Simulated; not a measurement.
```sh
dft run in.yaml --threads 2 --pin off --events-out ev --progress --plain --max-ram 4352MiB
```

```yaml
crystal:
  periodic: [false, false, false]
  atoms:
    - {symbol: C, position_ang: [-0.642284, -0.516241, -0.259769]}
    - {symbol: C, position_ang: [0.386670, 0.271272, -0.723490]}
    - {symbol: Si, position_ang: [0.261858, 0.250907, 1.007115]}
    - {symbol: H, position_ang: [-1.405116, -1.135990, -0.716483]}
    - {symbol: H, position_ang: [0.776954, 0.534053, -1.699818]}
    - {symbol: H, position_ang: [0.621918, 0.595999, 2.392445]}
basis:
  gaussian: {orbitals: def2-TZVPP}
total_charge: 1
hamiltonian: {xc: {name: wB97M-V}}
```

What structure does this define?

Formula C₂H₃Si⁺. SMILES: `c1[cH+][siH]1`. Independent rings (smallest set): 1 of 3 members, 1 of them aromatic. Among its groups: Si–H bond. The point group is C2v. All atoms lie on one plane.

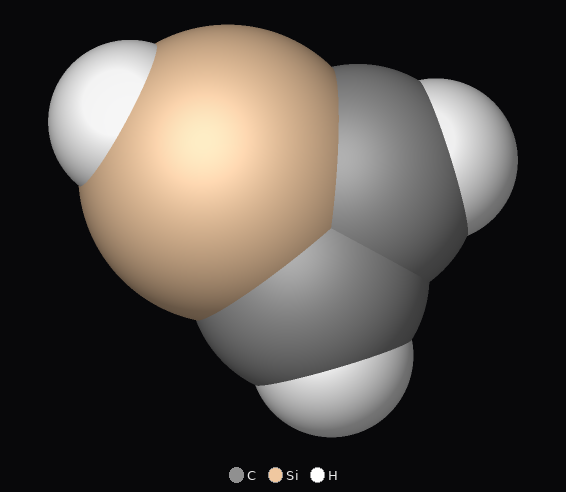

Run time: the wB97M-V/def2-TZVPP run behind this (6 atoms in its input) took 8 s of wall time on 2 threads of Arm Neoverse N1. The host was shared, and the program was a development build.
